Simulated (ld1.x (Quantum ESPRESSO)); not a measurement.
# W: generating and testing a TM potential

Aim: build the potential from the settings below, then test how well it stands in for the atom: other configurations, scattering, ghost states and the plane-wave cutoff that it needs.

Program: ld1.x (Quantum ESPRESSO) 7.5. Reference atom: BLYP, fully relativistic, spherical and spin-unpolarised. All values are calculated.

### 1 Settings

The settings as typed:

```
element                 : tungsten (W, Z = 74)
type                    : norm-conserving Troullier–Martins (Kleinman–Bylander form)
frozen core             : [Xe] 4f14
valence charge          : 6
reference configuration : 5d4 6s2 6p0
partial waves           : 6s (bound): rc 2.15 bohr; 6p (bound, empty): rc 2.90 bohr; 5d (bound): rc 1.75 bohr
local potential         : all-electron potential smoothed inside 2.15 bohr (lloc = -1)
core correction         : Bessel-smoothed model core inside 1.45 bohr
```

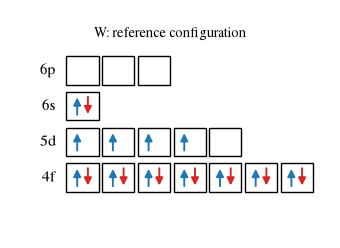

The outer shells as boxes. The arrows follow Hund's rule for the drawing; the calculation itself is spin-unpolarised.

The nodes and maxima of the atom's own shells, from an earlier all-electron run, set the scale for the radii.

All-electron outer shells of the reference configuration (BLYP, scalar-relativistic, ld1.x):

| shell | level (eV) | outermost node (bohr) | outermost maximum (bohr) |
| --- | --- | --- | --- |
| 5p | -43.02 | 0.57 | 1.09 |
| 4f | -32.97 | – | 0.43 |
| 6s | -5.60 | 1.28 | 2.64 |
| 5d | -4.34 | 0.63 | 1.50 |
| 6p | -1.29 | 1.54 | 3.79 |

### 2 The generation run

Contents of W.in:

```
 &input
   title='W', zed=74., rel=2, dft='BLYP', iswitch=3,
   config='[Xe] 4f14 5d4 6s2 6p0', rel_dist='average',
   nld=5, rlderiv=3.15, eminld=-2.0, emaxld=5.0, deld=0.02
 /
 &inputp
   pseudotype=2, tm=.true., lloc=-1, rcloc=2.15,
   nlcc=.true., new_core_ps=.true., rcore=1.45,
   file_pseudopw='W.UPF', file_wfcaegen='ae.wfc', file_wfcncgen='nc.wfc', file_beta='beta', file_chi='chi'
 /
3
6S  1  0   2.00   0.00  2.15  2.15  0.0
6P  2  1   0.00   0.00  2.90  2.90  0.0
5D  3  2   4.00   0.00  1.75  1.75  0.0
 &test
   configts(1)='5d4 6s2 6p0'
 /
```

Launch:

```sh
ld1.x < W.in > W.out
```

The output, W.out (without the banner and most projector matrices):

```text
     Program LD1 v.7.5
     --------------------------- All-electron run ----------------------------

     W
     dirac relativistic calculation

     atomic number is 74.00
     dft =BLYP   lsd =0 sic =0 latt =0  beta=0.20 tr2=1.0E-14
     Exchange-correlation= BLYP
                           (   1   3   1   3   0   0   0)
     mesh =1273 r(mesh) =  99.08072 a.u. xmin = -7.00 dx = 0.01250
     1 Ry =  13.60569312 eV, c = 137.03599908

     n l j   nl                  e(Ry)          e(Ha)          e(eV)
     Spin orbit split results
     1 0 0.5 1S 1( 2.00)     -5101.3114     -2550.6557    -69406.8775
     2 0 0.5 2S 1( 2.00)      -879.8558      -439.9279    -11971.0480
     2 1 0.5 2P 1( 2.00)      -841.3379      -420.6689    -11446.9852
     2 1 1.5 2P 1( 4.00)      -741.8714      -370.9357    -10093.6745
     3 0 0.5 3S 1( 2.00)      -202.5949      -101.2975     -2756.4443
     3 1 0.5 3P 1( 2.00)      -185.4554       -92.7277     -2523.2490
     3 1 1.5 3P 1( 4.00)      -163.9484       -81.9742     -2230.6320
     4 0 0.5 4S 1( 2.00)       -41.7648       -20.8824      -568.2385
     4 1 0.5 4P 1( 2.00)       -34.6605       -17.3302      -471.5799
     4 1 1.5 4P 1( 4.00)       -29.6731       -14.8365      -403.7226
     3 2 1.5 3D 1( 4.00)      -135.1126       -67.5563     -1838.3001
     3 2 2.5 3D 1( 6.00)      -130.4358       -65.2179     -1774.6690
     5 0 0.5 5S 1( 2.00)        -5.7867        -2.8933       -78.7319
     5 1 0.5 5P 1( 2.00)        -3.6835        -1.8417       -50.1163
     5 1 1.5 5P 1( 4.00)        -2.9599        -1.4800       -40.2720
     4 2 1.5 4D 1( 4.00)       -18.0127        -9.0064      -245.0753
     4 2 2.5 4D 1( 6.00)       -17.0941        -8.5470      -232.5764
     4 3 2.5 4F 1( 6.00)        -2.5082        -1.2541       -34.1256
     4 3 3.5 4F 1( 8.00)        -2.3437        -1.1719       -31.8877
     5 2 1.5 5D 1( 1.60)        -0.3518        -0.1759        -4.7858
     5 2 2.5 5D 1( 2.40)        -0.2983        -0.1492        -4.0592
     6 0 0.5 6S 1( 2.00)        -0.4116        -0.2058        -5.6002
     6 1 0.5 6P 1( 0.00)        -0.1205        -0.0602        -1.6391
     6 1 1.5 6P 1( 0.00)        -0.0866        -0.0433        -1.1788
     Averaged results
     1 0     1S 1( 2.00)     -5101.3114     -2550.6557    -69406.8775
     2 0     2S 1( 2.00)      -879.8558      -439.9279    -11971.0480
     2 1     2P 1( 6.00)      -775.0269      -387.5134    -10544.7780
     3 0     3S 1( 2.00)      -202.5949      -101.2975     -2756.4443
     3 1     3P 1( 6.00)      -171.1174       -85.5587     -2328.1710
     4 0     4S 1( 2.00)       -41.7648       -20.8824      -568.2385
     4 1     4P 1( 6.00)       -31.3355       -15.6678      -426.3417
     3 2     3D 1(10.00)      -132.3065       -66.1532     -1800.1214
     5 0     5S 1( 2.00)        -5.7867        -2.8933       -78.7319
     5 1     5P 1( 6.00)        -3.2011        -1.6006       -43.5534
     4 2     4D 1(10.00)       -17.4615        -8.7308      -237.5760
     4 3     4F 1(14.00)        -2.4142        -1.2071       -32.8468
     5 2     5D 1( 4.00)        -0.3197        -0.1599        -4.3498
     6 0     6S 1( 2.00)        -0.4116        -0.2058        -5.6002
     6 1     6P 1( 0.00)        -0.0979        -0.0490        -1.3322

     final scf error:  4.3E-15 reached in  27 iterations

     Etot =  -32333.684439 Ry,  -16166.842220 Ha, -439922.188017 eV

     Ekin =   36439.972311 Ry,   18219.986156 Ha,  495791.080674 eV
     Encl =  -80773.927443 Ry,  -40386.963721 Ha,-1098985.269125 eV
     Eh   =   12652.352765 Ry,    6326.176382 Ha,  172144.029000 eV
     Exc  =    -652.082072 Ry,    -326.041036 Ha,   -8872.028567 eV

     normalization and overlap integrals

     s(1S/1S) =  1.000000  <r> =   0.0183  <r2> =    0.0005  r(max) =   0.0115
     s(2S/2S) =  1.000000  <r> =   0.0769  <r2> =    0.0071  r(max) =   0.0661
     s(2P/2P) =  1.000000  <r> =   0.0636  <r2> =    0.0050  r(max) =   0.0496
     s(2P/2P) =  1.000000  <r> =   0.0716  <r2> =    0.0062  r(max) =   0.0555
     s(3S/3S) =  1.000000  <r> =   0.2005  <r2> =    0.0461  r(max) =   0.1865
     s(3P/3P) =  1.000000  <r> =   0.1905  <r2> =    0.0423  r(max) =   0.1731
     s(3P/3P) =  1.000000  <r> =   0.2053  <r2> =    0.0489  r(max) =   0.1865
     s(4S/4S) =  1.000000  <r> =   0.4494  <r2> =    0.2283  r(max) =   0.4204
     s(4P/4P) =  1.000000  <r> =   0.4546  <r2> =    0.2354  r(max) =   0.4204
     s(4P/4P) =  1.000000  <r> =   0.4879  <r2> =    0.2709  r(max) =   0.4475
     s(3D/3D) =  1.000000  <r> =   0.1797  <r2> =    0.0379  r(max) =   0.1471
     s(3D/3D) =  1.000000  <r> =   0.1842  <r2> =    0.0397  r(max) =   0.1508
     s(5S/5S) =  1.000000  <r> =   1.0676  <r2> =    1.2817  r(max) =   0.9593
     s(5P/5P) =  1.000000  <r> =   1.1773  <r2> =    1.5723  r(max) =   1.0340
     s(5P/5P) =  1.000000  <r> =   1.2826  <r2> =    1.8688  r(max) =   1.1145
     s(4D/4D) =  1.000000  <r> =   0.5048  <r2> =    0.2956  r(max) =   0.4475
     s(4D/4D) =  1.000000  <r> =   0.5162  <r2> =    0.3090  r(max) =   0.4588
     s(4F/4F) =  1.000000  <r> =   0.6031  <r2> =    0.4570  r(max) =   0.4257
     s(4F/4F) =  1.000000  <r> =   0.6128  <r2> =    0.4728  r(max) =   0.4310
     s(5D/5D) =  1.000000  <r> =   2.0223  <r2> =    5.0081  r(max) =   1.4673
     s(5D/5D) =  1.000000  <r> =   2.1236  <r2> =    5.5586  r(max) =   1.5234
     s(6S/6S) =  1.000000  <r> =   3.1867  <r2> =   11.6315  r(max) =   2.6404
     s(6P/6P) =  1.000000  <r> =   4.5287  <r2> =   24.2153  r(max) =   3.5199
     s(6P/6P) =  1.000000  <r> =   5.1331  <r2> =   31.2204  r(max) =   3.9390

     ------------------------ End of All-electron run ------------------------

     --------------------- Generating NC pseudopotential ---------------------

      Generating local potential from pseudized AE potential:
      Matching radius rcloc =   2.1500

      Local pseudo, rcloc= 2.162 Estimated cut-off energy=     5.36 Ry

      Computing core charge for nlcc:

       r > 1.47 : true rho core
      Core charge pseudized with two Bessel functions
      Integrated core pseudo-charge :  16.65

     Fully relativistic calculation: |psi|^2

     Wfc 6S LC norm =  0.99995215 SC norm =  0.00004607 missing  0.00000178

     Wfc 6P LC norm =  0.99997769 SC norm =  0.00002217 missing  0.00000014

     Wfc 6P LC norm =  0.99998291 SC norm =  0.00001448 missing  0.00000260

     Wfc 5D LC norm =  0.99987318 SC norm =  0.00012680 missing  0.00000002

     Wfc 5D LC norm =  0.99988395 SC norm =  0.00011443 missing  0.00000162

      Wfc   6S  rcut= 2.162  Using Troullier-Martins method

      Wfc   6P  rcut= 2.918  Using Troullier-Martins method

      Wfc   6P  rcut= 2.918  Using Troullier-Martins method

      Wfc   5D  rcut= 1.770  Using Troullier-Martins method

      Wfc   5D  rcut= 1.770  Using Troullier-Martins method

     ------------------- End of pseudopotential generation -------------------

     [... the all-electron block is printed once more ...]


     Computing logarithmic derivative in   3.16516
     Computing logarithmic derivative in   3.16516
     Computing the partial wave expansion
     R is outside the sphere for l=    0 j= 0.50
     R is outside the sphere for l=    1 j= 0.50
     R is outside the sphere for l=    1 j= 1.50
     R is outside the sphere for l=    2 j= 1.50
     R is outside the sphere for l=    2 j= 2.50

     ---------------------- Testing the pseudopotential ----------------------

     W
     dirac relativistic calculation

     atomic number is 74.00   valence charge is  6.00
     dft =BLYP   lsd =0 sic =0 latt =0  beta=0.20 tr2=1.0E-14
     mesh =1273 r(mesh) =  99.08072 xmin = -7.00 dx = 0.01250

     n l  j  nl             e AE (Ry)       e PS (Ry)    De AE-PS (Ry)
     3 2 1.5 5D   1( 1.60)       -0.35175       -0.35174       -0.00002
     3 2 2.5 5D   1( 2.40)       -0.29834       -0.29835        0.00001
     1 0 0.5 6S   1( 2.00)       -0.41161       -0.41161       -0.00000
     2 1 0.5 6P   1( 0.00)       -0.12047       -0.12047       -0.00000
     2 1 1.5 6P   1( 0.00)       -0.08664       -0.08664        0.00000

     eps = 6.6E-15  iter =  7

     Etot =  -32333.684439 Ry,  -16166.842220 Ha, -439922.188017 eV
     Etotps =   -44.602238 Ry,     -22.301119 Ha,    -606.844369 eV

     Ekin =      12.920827 Ry,       6.460413 Ha,     175.796801 eV
     Encl =     -34.998144 Ry,     -17.499072 Ha,    -476.174003 eV
     Ehrt =      13.400668 Ry,       6.700334 Ha,     182.325371 eV
     Ecxc =     -34.856431 Ry,     -17.428216 Ha,    -474.245905 eV
     (Ecc =     -29.587807 Ry,     -14.793904 Ha,    -402.562626 eV)
     Epseu=      -1.069158 Ry,      -0.534579 Ha,     -14.546634 eV

     ---------------------- End of pseudopotential test ----------------------
```

Run time: 1.7 s. Hardware: 1 thread, shared host. This counts the later configuration tests of the new file too.

(Continued in part 2 of 2.)
